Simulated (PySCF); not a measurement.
**C₆H₅ClO₂ (SMILES OC1=C(O)[CH+][CH]C(Cl)=C1) (charge +1, doublet): density, localisation and related maps**

```yaml
atoms:
  - { symbol: O, position_ang: [-1.9703, 1.4118, -0.1720] }
  - { symbol: C, position_ang: [-0.8307, 0.7628, -0.0879] }
  - { symbol: C, position_ang: [-0.9296, -0.6823, 0.0279] }
  - { symbol: O, position_ang: [-2.1325, -1.1872, 0.0381] }
  - { symbol: C, position_ang: [0.2527, -1.4391, 0.1236] }
  - { symbol: C, position_ang: [1.4791, -0.8305, 0.1060] }
  - { symbol: C, position_ang: [1.5736, 0.5813, -0.0083] }
  - { symbol: Cl, position_ang: [3.1045, 1.3029, -0.0295] }
  - { symbol: C, position_ang: [0.4231, 1.3573, -0.1010] }
  - { symbol: H, position_ang: [-1.8751, 2.3751, -0.2454] }
  - { symbol: H, position_ang: [-2.1677, -2.1557, 0.1198] }
  - { symbol: H, position_ang: [0.1826, -2.5138, 0.2129] }
  - { symbol: H, position_ang: [2.3834, -1.4144, 0.1779] }
  - { symbol: H, position_ang: [0.5063, 2.4312, -0.1844] }
```

Geometry: GFN2-xTB.

All numbers below come from UKS B3LYP, pcH-1 on C Cl H O, non-relativistic, mean-field spin-orbit, GIAO (PySCF).

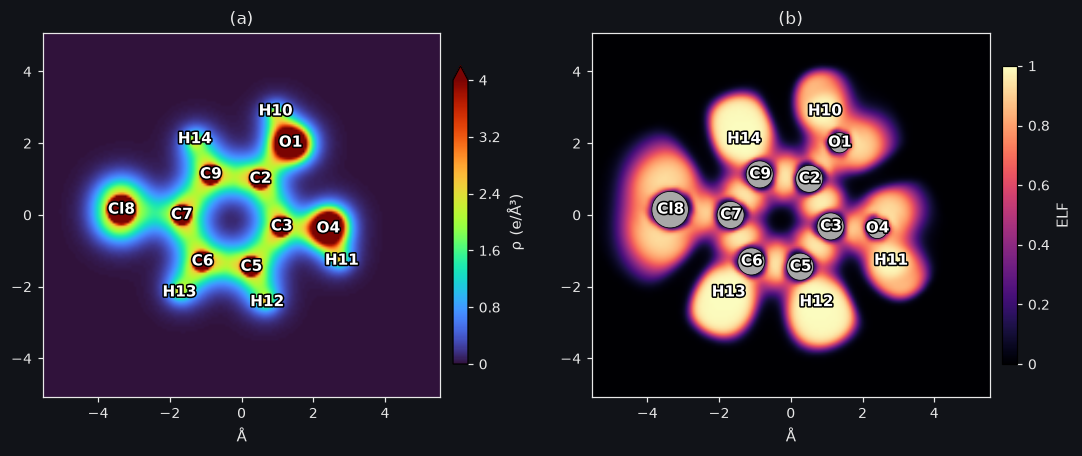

Figure 1. (a) total electron density; (b) electron localisation function on the molecular plane. Grey discs cover the atomic cores in the ELF map.

### Describe what can be read from this map.

Atoms in the plane: O, C, Cl and H.
C–O (1.30 Å): ρ at the midpoint is about 2.6 e/Å³; the ELF peaks at about 0.90 between the atoms; a polar covalent bond.
C–C (1.37 Å): ρ is about 2.2 e/Å³ halfway; the ELF peaks at about 0.95 between the atoms: a covalent bond.
C–Cl (1.69 Å): ρ is about 1.6 e/Å³ halfway; the ELF peaks at about 0.90 between the atoms; a covalent bond.
O–H (0.97 Å): ρ at the midpoint is about 3.8 e/Å³; the ELF climbs to about 1 towards the hydrogen, as it does in any bond to H; a covalent bond by its length.
C–C (1.42 Å): ρ is about 2 e/Å³ halfway; the ELF peaks at about 0.95 between the atoms: a covalent bond.
The ELF also peaks beside Cl8, O4 and O1, away from the bonds: non-bonding electrons, paired or unpaired.

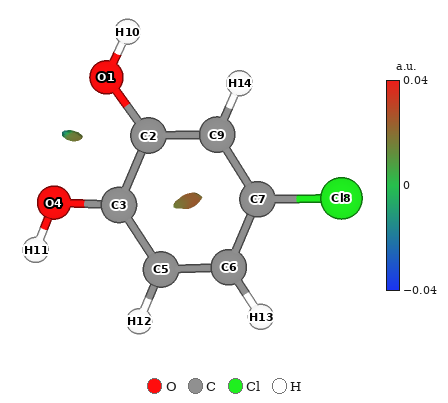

Figure 2. Non-covalent interaction (NCI) plot: the surface where the reduced density gradient is 0.5, for densities under 0.05 a.u., coloured by sign(λ₂)ρ; seen at a tilt.

### Identify the weak interactions.

Between O4 and C3 on one side and O1 and C2 on the other: a weak contact (green); inside the ring or cage of C2, C3, C5, C6, C7 and C9: steric crowding (red).

The PySCF run behind this (14 atoms in its input) took 1.8 min on one thread of Arm Neoverse V2, with a peak memory of 0.97 GiB. The host was shared with other jobs, which can slow a run.
